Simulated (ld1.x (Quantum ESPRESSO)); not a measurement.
**Co: pseudopotential generation**

- system: cobalt (Co, Z = 27), core [Ne] 3s2, reference valence 3p6 3d7 4s2 4p0, valence charge 15.
- method: TM potential, PBE, scalar-relativistic, made with ld1.x (Quantum ESPRESSO) 7.5

**Input**
```
 &input
   title='Co', zed=27., rel=1, dft='PBE', iswitch=3,
   config='[Ar] 3d7 4s2 4p0',
   nld=3, rlderiv=2.00, eminld=-7.0, emaxld=5.0, deld=0.02
 /
 &inputp
   pseudotype=2, tm=.true., lloc=0,
   nlcc=.true., new_core_ps=.true.,
   file_pseudopw='Co.UPF', file_wfcaegen='ae.wfc', file_wfcncgen='nc.wfc', file_beta='beta', file_chi='chi'
 /
3
3P  2  1   6.00   0.00  1.20  1.20  0.0
3D  3  2   7.00   0.00  0.80  0.80  0.0
4S  1  0   2.00   0.00  1.85  1.85  0.0
 &test
   configts(1)='3p6 3d7 4s2 4p0'
 /
```

Hardware: 1 CPU thread, shared host.

Command:
```bash
ld1.x < Co.in > Co.out
```

**Output**
```
     Program LD1 v.7.5
     --------------------------- All-electron run ----------------------------

     Co
     scalar relativistic calculation

     atomic number is 27.00
     dft =PBE   lsd =0 sic =0 latt =0  beta=0.20 tr2=1.0E-14
     Exchange-correlation= PBE
                           (   1   4   3   4   0   0   0)
     mesh =1193 r(mesh) =  99.89935 a.u. xmin = -7.00 dx = 0.01250
     1 Ry =  13.60569312 eV, c = 137.03599908

     n l     nl                  e(Ry)          e(Ha)          e(eV)
     1 0     1S 1( 2.00)      -558.0826      -279.0413     -7593.1006
     2 0     2S 1( 2.00)       -66.0755       -33.0378      -899.0036
     2 1     2P 1( 6.00)       -56.5897       -28.2948      -769.9416
     3 0     3S 1( 2.00)        -7.5266        -3.7633      -102.4044
     3 1     3P 1( 6.00)        -4.8242        -2.4121       -65.6364
     3 2     3D 1( 7.00)        -0.6030        -0.3015        -8.2040
     4 0     4S 1( 2.00)        -0.4020        -0.2010        -5.4697
     4 1     4P 1( 0.00)        -0.0938        -0.0469        -1.2766

     final scf error:  8.6E-15 reached in  32 iterations

     Etot =   -2786.294851 Ry,   -1393.147426 Ha,  -37909.472698 eV

     Ekin =    2822.267919 Ry,    1411.133959 Ha,   38398.911213 eV
     Encl =   -6674.713191 Ry,   -3337.356595 Ha,  -90814.099355 eV
     Eh   =    1184.776043 Ry,     592.388022 Ha,   16119.699266 eV
     Exc  =    -118.625623 Ry,     -59.312811 Ha,   -1613.983821 eV

     normalization and overlap integrals

     s(1S/1S) =  1.000000  <r> =   0.0562  <r2> =    0.0042  r(max) =   0.0366
     s(2S/2S) =  1.000000  <r> =   0.2555  <r2> =    0.0770  r(max) =   0.2131
     s(2P/2P) =  1.000000  <r> =   0.2250  <r2> =    0.0622  r(max) =   0.1723
     s(3S/3S) =  1.000000  <r> =   0.7736  <r2> =    0.6913  r(max) =   0.6648
     s(3P/3P) =  1.000000  <r> =   0.8160  <r2> =    0.7864  r(max) =   0.6816
     s(3D/3D) =  1.000000  <r> =   1.0711  <r2> =    1.5569  r(max) =   0.6648
     s(4S/4S) =  1.000000  <r> =   2.8937  <r2> =    9.7888  r(max) =   2.3202
     s(4P/4P) =  1.000000  <r> =   4.4224  <r2> =   23.7598  r(max) =   3.2517

     ------------------------ End of All-electron run ------------------------

     --------------------- Generating NC pseudopotential ---------------------

      Generating local pot.: lloc=0, matching radius rcloc =   1.8500

      Computing core charge for nlcc:

       r > 0.37 : true rho core
      Core charge pseudized with two Bessel functions
      Integrated core pseudo-charge :   8.95

      Wfc   3P  rcut= 1.196  Using Troullier-Martins method

      Wfc   3D  rcut= 0.802  Using Troullier-Martins method

     ------------------- End of pseudopotential generation -------------------

     --------------------------- All-electron run ----------------------------

     Co
     scalar relativistic calculation

     atomic number is 27.00
     dft =PBE   lsd =0 sic =0 latt =0  beta=0.20 tr2=1.0E-14
     Exchange-correlation= PBE
                           (   1   4   3   4   0   0   0)
     mesh =1193 r(mesh) =  99.89935 a.u. xmin = -7.00 dx = 0.01250
     1 Ry =  13.60569312 eV, c = 137.03599908

     n l     nl                  e(Ry)          e(Ha)          e(eV)
     1 0     1S 1( 2.00)      -558.0826      -279.0413     -7593.1006
     2 0     2S 1( 2.00)       -66.0755       -33.0378      -899.0036
     2 1     2P 1( 6.00)       -56.5897       -28.2948      -769.9416
     3 0     3S 1( 2.00)        -7.5266        -3.7633      -102.4044
     3 1     3P 1( 6.00)        -4.8242        -2.4121       -65.6364
     3 2     3D 1( 7.00)        -0.6030        -0.3015        -8.2040
     4 0     4S 1( 2.00)        -0.4020        -0.2010        -5.4697
     4 1     4P 1( 0.00)        -0.0938        -0.0469        -1.2766

     final scf error:  8.6E-15 reached in  32 iterations

     Etot =   -2786.294851 Ry,   -1393.147426 Ha,  -37909.472698 eV

     Ekin =    2822.267919 Ry,    1411.133959 Ha,   38398.911213 eV
     Encl =   -6674.713191 Ry,   -3337.356595 Ha,  -90814.099355 eV
     Eh   =    1184.776043 Ry,     592.388022 Ha,   16119.699266 eV
     Exc  =    -118.625623 Ry,     -59.312811 Ha,   -1613.983821 eV

     normalization and overlap integrals

     s(1S/1S) =  1.000000  <r> =   0.0562  <r2> =    0.0042  r(max) =   0.0366
     s(2S/2S) =  1.000000  <r> =   0.2555  <r2> =    0.0770  r(max) =   0.2131
     s(2P/2P) =  1.000000  <r> =   0.2250  <r2> =    0.0622  r(max) =   0.1723
     s(3S/3S) =  1.000000  <r> =   0.7736  <r2> =    0.6913  r(max) =   0.6648
     s(3P/3P) =  1.000000  <r> =   0.8160  <r2> =    0.7864  r(max) =   0.6816
     s(3D/3D) =  1.000000  <r> =   1.0711  <r2> =    1.5569  r(max) =   0.6648
     s(4S/4S) =  1.000000  <r> =   2.8937  <r2> =    9.7888  r(max) =   2.3202
     s(4P/4P) =  1.000000  <r> =   4.4224  <r2> =   23.7598  r(max) =   3.2517

     ------------------------ End of All-electron run ------------------------

     Computing logarithmic derivative in   2.00959

 %%%%%%%%%%%%%%%%%%%%%%%%%%%%%%%%%%%%%%%%%%%%%%%%%%%%%%%%%%%%%%%%%%%%%%%%%%%%%%
     Error in routine run_pseudo (1):
     Errors in PS-KS equation
 %%%%%%%%%%%%%%%%%%%%%%%%%%%%%%%%%%%%%%%%%%%%%%%%%%%%%%%%%%%%%%%%%%%%%%%%%%%%%%

     stopping ...
```

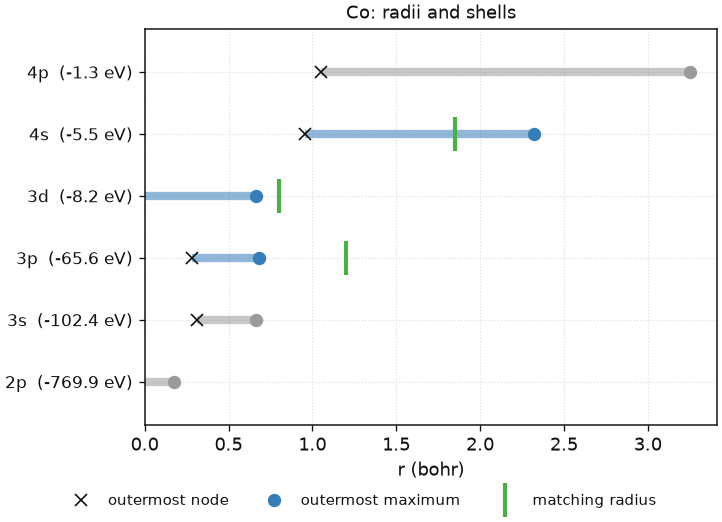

*Outer shells of the all-electron reference atom: each bar runs from the outermost node (or the nucleus) to the outermost maximum of u(r); the tick is the radius chosen for the pseudo-wave. Shells without a tick have no pseudo-wave of their own. Levels, nodes and maxima are from ld1.x, scalar-relativistic.*

- Radii against the shells: 3p: 1.20 bohr, outside the maximum; 3d: 0.80 bohr, outside the maximum; 4s: 1.85 bohr, between node and maximum.

**Outcome**

| quantity | value |
| --- | --- |
| outcome | ended with an error |

**Diagnosis**

The generator stopped with the message “run_pseudo: Errors in PS-KS equation”. In words: the pseudo-atom solver did not find the valence states with the expected number of nodes, which is the usual sign of a ghost state.

Timing: the run behind this lasted 0.41 s of wall time on one thread (processor not recorded).
